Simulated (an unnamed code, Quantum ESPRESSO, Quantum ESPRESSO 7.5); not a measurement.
# Conductance against width: a Al chain with one bond drawn out

Aim: how the conductance falls as the barrier grows, for a Al chain with one bond drawn out.

Calculated with Quantum ESPRESSO 7.5; plane-wave DFT, LDA, GBRV ultrasoft pseudopotentials (cross-check by the unnamed code with PAW datasets).

## Step 1: Starting point

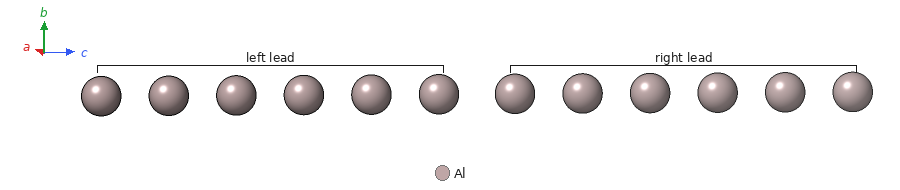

Start, viewed from the side, with the c axis across the page; aluminium light grey.

The cell holds 12 atoms: 12 Al. Cell: a = 7.500 Å, b = 7.500 Å, c = 29.100 Å, α = 90.0°, β = 90.0°, γ = 90.0°. Regions: left lead, 6 atoms (6 Al); right lead, 6 atoms (6 Al). Vacuum lies along a and b. The structure is stacked along c, and the current runs across the ab planes.

## Step 2: SCF with pw.x, 0.3 Å

One periodic cell holds a stretch of lead, the junction and more lead; the atoms stay as built.

Input file j0.scf.in:

```
&control
  prefix = 'j0.scf'
  outdir = './out'
  pseudo_dir = './pseudo'
  calculation = 'scf'
  tprnfor = .true.
/
&system
  ibrav = 0
  nat = 12
  ntyp = 1
  ecutwfc = 34
  ecutrho = 170
  occupations = 'smearing'
  smearing = 'mv'
  degauss = 0.01
/
&electrons
  conv_thr = 1e-07
  mixing_beta = 0.25
  electron_maxstep = 120
  mixing_mode = 'local-TF'
/
ATOMIC_SPECIES
  Al  26.9815  al_lda_v1.uspp.F.UPF
CELL_PARAMETERS angstrom
  7.50000000000000 0.00000000000000 0.00000000000000
  0.00000000000000 7.50000000000000 0.00000000000000
  0.00000000000000 0.00000000000000 29.10000000000000
ATOMIC_POSITIONS crystal
  Al  0.500000000000 0.500000000000 0.000000000000
  Al  0.500000000000 0.500000000000 0.082474226804
  Al  0.500000000000 0.500000000000 0.164948453608
  Al  0.500000000000 0.500000000000 0.247422680412
  Al  0.500000000000 0.500000000000 0.329896907216
  Al  0.500000000000 0.500000000000 0.412371134021
  Al  0.500000000000 0.500000000000 0.505154639175
  Al  0.500000000000 0.500000000000 0.587628865979
  Al  0.500000000000 0.500000000000 0.670103092784
  Al  0.500000000000 0.500000000000 0.752577319588
  Al  0.500000000000 0.500000000000 0.835051546392
  Al  0.500000000000 0.500000000000 0.917525773196
K_POINTS automatic
  1 1 3 0 0 0
```

On the command line:

```console
> OMP_NUM_THREADS=1 mpirun -n 4 pw.x -nk 1 -in j0.scf.in > j0.scf.out
```

The log of the run:

```text
Program PWSCF v.7.5 starts
[citation notice left out]

     Parallel version (MPI & OpenMP), running on       4 processor cores
     Number of MPI processes:                 4
     Threads/MPI process:                     1

     MPI processes distributed on     1 nodes
[...]
Current dimensions of program PWSCF are:
     Max number of different atomic species (ntypx) = 10
     Max number of k-points (npk) =  40000
     Max angular momentum in pseudopotentials (lmaxx) =  4
     Message from routine setup:
     using ibrav=0 with symmetry is DISCOURAGED, use correct ibrav instead

     R & G space division:  proc/nbgrp/npool/nimage =       4
     Subspace diagonalization in iterative solution of the eigenvalue problem:
     a serial algorithm will be used

     Parallelization info
     --------------------
     sticks:   dense  smooth     PW     G-vecs:    dense   smooth      PW
     Min         677     544    138               103395    73986    9432
     Max         678     545    139               103416    73999    9443
     Sum        2709    2177    553               413609   295965   37751

     Using Slab Decomposition

     bravais-lattice index     =            0
     lattice parameter (alat)  =      14.1729  a.u.
     unit-cell volume          =   11046.1800 (a.u.)^3
     number of atoms/cell      =           12
     number of atomic types    =            1
     number of electrons       =        36.00
     number of Kohn-Sham states=           22
     kinetic-energy cutoff     =      34.0000  Ry
     charge density cutoff     =     170.0000  Ry
     scf convergence threshold =      1.0E-07
     mixing beta               =       0.2500
     number of iterations used =            8  local-TF  mixing
     Exchange-correlation= SLA  PZ   NOGX NOGC
                           (   1   1   0   0   0   0   0)

     celldm(1)=  14.172946  celldm(2)=   0.000000  celldm(3)=   0.000000
     celldm(4)=   0.000000  celldm(5)=   0.000000  celldm(6)=   0.000000

     crystal axes: (cart. coord. in units of alat)
               a(1) = (   1.000000   0.000000   0.000000 )
               a(2) = (   0.000000   1.000000   0.000000 )
               a(3) = (   0.000000   0.000000   3.880000 )

     reciprocal axes: (cart. coord. in units 2 pi/alat)
               b(1) = (  1.000000  0.000000  0.000000 )
               b(2) = (  0.000000  1.000000  0.000000 )
               b(3) = (  0.000000  0.000000  0.257732 )

     PseudoPot. # 1 for Al read from file:
     ./pseudo/al_lda_v1.uspp.F.UPF
     Pseudo is Ultrasoft + core correction, Zval =  3.0
     Generated by new atomic code, or converted to UPF format
     Using radial grid of  893 points,  3 beta functions with:
                l(1) =   0
                l(2) =   1
                l(3) =   2
     Q(r) pseudized with  8 coefficients,  rinner =    0.900   0.900   0.900
                                                       0.900   0.900

     atomic species   valence    mass     pseudopotential
     Al                3.00    26.98150     Al( 1.00)

      8 Sym. Ops. (no inversion) found

   Cartesian axes

     site n.     atom                  positions (alat units)
         1        Al     tau(   1) = (   0.5000000   0.5000000   0.0000000  )
         2        Al     tau(   2) = (   0.5000000   0.5000000   0.3200000  )
         3        Al     tau(   3) = (   0.5000000   0.5000000   0.6400000  )
         4        Al     tau(   4) = (   0.5000000   0.5000000   0.9600000  )
         5        Al     tau(   5) = (   0.5000000   0.5000000   1.2800000  )
         6        Al     tau(   6) = (   0.5000000   0.5000000   1.6000000  )
         7        Al     tau(   7) = (   0.5000000   0.5000000   1.9600000  )
         8        Al     tau(   8) = (   0.5000000   0.5000000   2.2800000  )
         9        Al     tau(   9) = (   0.5000000   0.5000000   2.6000000  )
        10        Al     tau(  10) = (   0.5000000   0.5000000   2.9200000  )
        11        Al     tau(  11) = (   0.5000000   0.5000000   3.2400000  )
        12        Al     tau(  12) = (   0.5000000   0.5000000   3.5600000  )

     number of k points=     2  Marzari-Vanderbilt smearing, width (Ry)=  0.0100
                       cart. coord. in units 2pi/alat
        k(    1) = (   0.0000000   0.0000000   0.0000000), wk =   0.6666667
        k(    2) = (   0.0000000   0.0000000   0.0859107), wk =   1.3333333

     Dense  grid:   413609 G-vectors     FFT dimensions: (  60,  60, 240)

     Smooth grid:   295965 G-vectors     FFT dimensions: (  54,  54, 216)

     Estimated max dynamical RAM per process >     231.59 MB

     Estimated total dynamical RAM >     926.34 MB

     Initial potential from superposition of free atoms

     starting charge      35.9737, renormalised to      36.0000

     negative rho (up, down):  1.119E-06 0.000E+00
     Starting wfcs are   48 randomized atomic wfcs

     total cpu time spent up to now is        1.1 secs

     per-process dynamical memory:    82.5 Mb

     Self-consistent Calculation

     iteration #  1     ecut=    34.00 Ry     beta= 0.25
     Davidson diagonalization with overlap
     ethr =  1.00E-02,  avg # of iterations =  2.0

     negative rho (up, down):  4.175E-08 0.000E+00

     total cpu time spent up to now is        3.1 secs

     total energy              =     -77.87132677 Ry
     estimated scf accuracy    <       0.53301956 Ry

     iteration #  2     ecut=    34.00 Ry     beta= 0.25
[...]
total energy              =     -77.81674930 Ry
     estimated scf accuracy    <       0.34579949 Ry

     iteration #  3     ecut=    34.00 Ry     beta= 0.25
[...]
negative rho (up, down):  1.363E-04 0.000E+00

[...]
total energy              =     -77.78724874 Ry
     estimated scf accuracy    <       0.11367520 Ry

     iteration #  4     ecut=    34.00 Ry     beta= 0.25
[...]
negative rho (up, down):  2.705E-04 0.000E+00

[...]
total energy              =     -77.78471226 Ry
     estimated scf accuracy    <       0.02929482 Ry

     iteration #  5     ecut=    34.00 Ry     beta= 0.25
[...]
negative rho (up, down):  1.685E-04 0.000E+00

[...]
total energy              =     -77.78703767 Ry
     estimated scf accuracy    <       0.00737054 Ry

     iteration #  6     ecut=    34.00 Ry     beta= 0.25
[...]
negative rho (up, down):  1.262E-04 0.000E+00

[...]
total energy              =     -77.78854980 Ry
     estimated scf accuracy    <       0.00769045 Ry

     iteration #  7     ecut=    34.00 Ry     beta= 0.25
[...]
negative rho (up, down):  4.378E-05 0.000E+00

[...]
total energy              =     -77.78808575 Ry
     estimated scf accuracy    <       0.00610379 Ry

     iteration #  8     ecut=    34.00 Ry     beta= 0.25
[...]
total energy              =     -77.78852085 Ry
     estimated scf accuracy    <       0.00293435 Ry

     iteration #  9     ecut=    34.00 Ry     beta= 0.25
[...]
negative rho (up, down):  2.429E-08 0.000E+00

[...]
total energy              =     -77.78880747 Ry
     estimated scf accuracy    <       0.00156896 Ry

     iteration # 10     ecut=    34.00 Ry     beta= 0.25
[...]
negative rho (up, down):  9.687E-08 0.000E+00

[...]
total energy              =     -77.78924094 Ry
     estimated scf accuracy    <       0.00279580 Ry

     iteration # 11     ecut=    34.00 Ry     beta= 0.25
[...]
negative rho (up, down):  1.834E-07 0.000E+00

[...]
total energy              =     -77.78874217 Ry
     estimated scf accuracy    <       0.00370187 Ry

     iteration # 12     ecut=    34.00 Ry     beta= 0.25
[...]
negative rho (up, down):  1.616E-07 0.000E+00

[...]
total energy              =     -77.78891145 Ry
     estimated scf accuracy    <       0.00065309 Ry

     iteration # 13     ecut=    34.00 Ry     beta= 0.25
[...]
negative rho (up, down):  1.400E-06 0.000E+00

[...]
total energy              =     -77.78886796 Ry
     estimated scf accuracy    <       0.00037410 Ry

     iteration # 14     ecut=    34.00 Ry     beta= 0.25
[...]
negative rho (up, down):  2.108E-06 0.000E+00

[...]
total energy              =     -77.78898852 Ry
     estimated scf accuracy    <       0.00033098 Ry

     iteration # 15     ecut=    34.00 Ry     beta= 0.25
[...]
negative rho (up, down):  1.575E-06 0.000E+00

[...]
total energy              =     -77.78895507 Ry
     estimated scf accuracy    <       0.00019192 Ry

     iteration # 16     ecut=    34.00 Ry     beta= 0.25
[...]
negative rho (up, down):  2.100E-06 0.000E+00

[...]
total energy              =     -77.78897711 Ry
     estimated scf accuracy    <       0.00001480 Ry

     iteration # 17     ecut=    34.00 Ry     beta= 0.25
[...]
negative rho (up, down):  2.257E-06 0.000E+00

[...]
total energy              =     -77.78897976 Ry
     estimated scf accuracy    <       0.00001913 Ry

     iteration # 18     ecut=    34.00 Ry     beta= 0.25
[...]
negative rho (up, down):  5.792E-06 0.000E+00

[...]
total energy              =     -77.78898348 Ry
     estimated scf accuracy    <       0.00000333 Ry

     iteration # 19     ecut=    34.00 Ry     beta= 0.25
[...]
negative rho (up, down):  1.686E-05 0.000E+00

[...]
total energy              =     -77.78898558 Ry
     estimated scf accuracy    <       0.00000495 Ry

     iteration # 20     ecut=    34.00 Ry     beta= 0.25
[...]
negative rho (up, down):  1.776E-05 0.000E+00

[...]
total energy              =     -77.78898525 Ry
     estimated scf accuracy    <       0.00000302 Ry

     iteration # 21     ecut=    34.00 Ry     beta= 0.25
[...]
negative rho (up, down):  1.665E-05 0.000E+00

[...]
total energy              =     -77.78898485 Ry
     estimated scf accuracy    <       0.00000150 Ry

     iteration # 22     ecut=    34.00 Ry     beta= 0.25
[...]
negative rho (up, down):  1.855E-05 0.000E+00

[...]
total energy              =     -77.78898514 Ry
     estimated scf accuracy    <       0.00000027 Ry

     iteration # 23     ecut=    34.00 Ry     beta= 0.25
[...]
negative rho (up, down):  1.378E-05 0.000E+00

[...]
End of self-consistent calculation

          k = 0.0000 0.0000 0.0000 ( 37007 PWs)   bands (ev):

    -9.0851  -8.9367  -8.8742  -8.4414  -8.3477  -7.6140  -7.4821  -6.4550
    -6.3344  -5.0412  -4.9687  -3.9516  -3.0471  -3.0471  -2.8930  -2.8930
    -2.8647  -2.8647  -2.4111  -2.4110  -2.3524  -2.3524

          k = 0.0000 0.0000 0.0859 ( 36994 PWs)   bands (ev):

    -9.0708  -8.9983  -8.7745  -8.5997  -8.1566  -7.8589  -7.2022  -6.8034
    -5.9537  -5.4816  -4.5336  -4.1313  -3.0301  -3.0301  -2.9700  -2.9700
    -2.7504  -2.7504  -2.5844  -2.5844  -2.1452  -2.1452

     the Fermi energy is    -2.6763 ev

!    total energy              =     -77.78898521 Ry
     estimated scf accuracy    <       0.00000005 Ry
     smearing contrib. (-TS)   =       0.00317750 Ry
     internal energy E=F+TS    =     -77.79216270 Ry

     The total energy is F=E-TS. E is the sum of the following terms:
     one-electron contribution =     -40.35471511 Ry
     hartree contribution      =      24.42994545 Ry
     xc contribution           =     -47.93934933 Ry
     ewald contribution        =     -13.92804372 Ry

     convergence has been achieved in  23 iterations

     negative rho (up, down):  1.378E-05 0.000E+00

     Forces acting on atoms (cartesian axes, Ry/au):

     atom    1 type  1   force =     0.00000000    0.00000000   -0.00043029
     atom    2 type  1   force =     0.00000000    0.00000000   -0.00066706
     atom    3 type  1   force =     0.00000000    0.00000000    0.00086188
     atom    4 type  1   force =     0.00000000    0.00000000    0.00334387
     atom    5 type  1   force =     0.00000000    0.00000000   -0.00424065
     atom    6 type  1   force =     0.00000000    0.00000000    0.05323135
     atom    7 type  1   force =     0.00000000    0.00000000   -0.05322582
     atom    8 type  1   force =     0.00000000    0.00000000    0.00424098
     atom    9 type  1   force =     0.00000000    0.00000000   -0.00334329
     atom   10 type  1   force =     0.00000000    0.00000000   -0.00086858
     atom   11 type  1   force =     0.00000000    0.00000000    0.00066322
     atom   12 type  1   force =     0.00000000    0.00000000    0.00043440

     Total force =     0.075681     Total SCF correction =     0.000079

[...]
=------------------------------------------------------------------------------=
   JOB DONE.
=------------------------------------------------------------------------------=
```

Wall time 41 s (4 MPI ranks of Arm Neoverse V1, shared host); peak memory 0.96 GiB; 2.7 min of CPU time.

This step gave:

| Property | Result |
| --- | --- |
| free energy | -1058.3731 eV |
| Fermi energy | -2.676 eV |

The run needed 23 iterations to bring the estimated error under 1e-07 Ry; the largest force on any atom, held or free, is 1.37 eV/Å.

(Continued in part 2 of 5.)

[Logs are printed without paths, hosts, clocks, repeated set-up lines and the standing remarks that a program may print on its own settings, such as how far it seeks lower states.]

[Hosts, paths, dates, database ids (printed as entryN), source tags and the programs' standing remarks are cut or masked in the printed files.]

[Maps of the electrostatic potential energy from the unnamed code leave out the sawtooth potential of an applied field or a dipole correction, so their vacuum need not be flat; planar profiles and work functions include it.]
